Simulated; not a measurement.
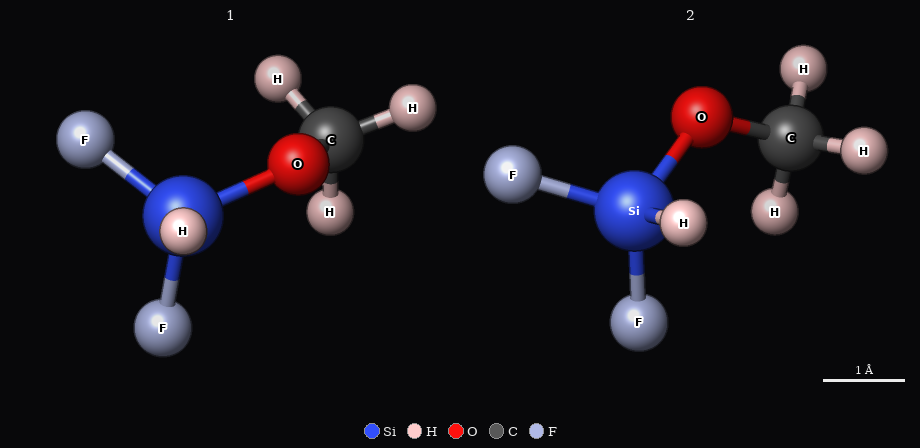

Two geometries of CH₄F₂OSi, drawn at one scale. One is the start of a relaxation, the other its converged end. The picture is a ball-and-stick view, seen from a free direction.

The calculation used RKS B3LYP/6-31G*. Settings: no spin polarisation; force threshold 0.02 eV/Å; at most 40 steps.

Question: Which geometry has the lower energy?

Answer: Structure 1 is the relaxed one. The run prepares the start of a later molecular dynamics calculation, from a guessed geometry. The O atom moves most after the best rigid fit: 1.04 Å. By element the largest moves are O 1.04 Å, H 0.86 Å, F 0.81 Å, Si 0.14 Å, C 0.03 Å. Among the contacts that change: O–Si 1.680 → 1.627 Å, C–H 1.110 → 1.093 Å, F–Si 1.589 → 1.602 Å, C–O 1.420 → 1.429 Å. Bond angles that change, for instance: F–Si–F 109.5° → 105.6°. Among other motions, groups turn about C–O by about 100°, O–Si by about 90°. Over 23 accepted moves (28 points after the start) the energy falls by 14.4 kJ/mol. Largest force component: 1.9 eV/Å at the start, 0.0084 eV/Å at the end. The line search rejected the trial steps at points 9, 14, 18, 19, 21 of the run, counted from 0.

Timing: the B3LYP/6-31G* relaxation behind this (9 atoms in its input) took 2 min of wall time on one thread of Arm Neoverse V1, with a peak memory of 0.17 GiB. Launch command: `dft run input.yaml --threads 1 --pin off --max-ram 2048MiB --backend cpu --events-out ev --progress --plain --runs-dir out`. The host was shared, so the time is rough. The program was a development build.
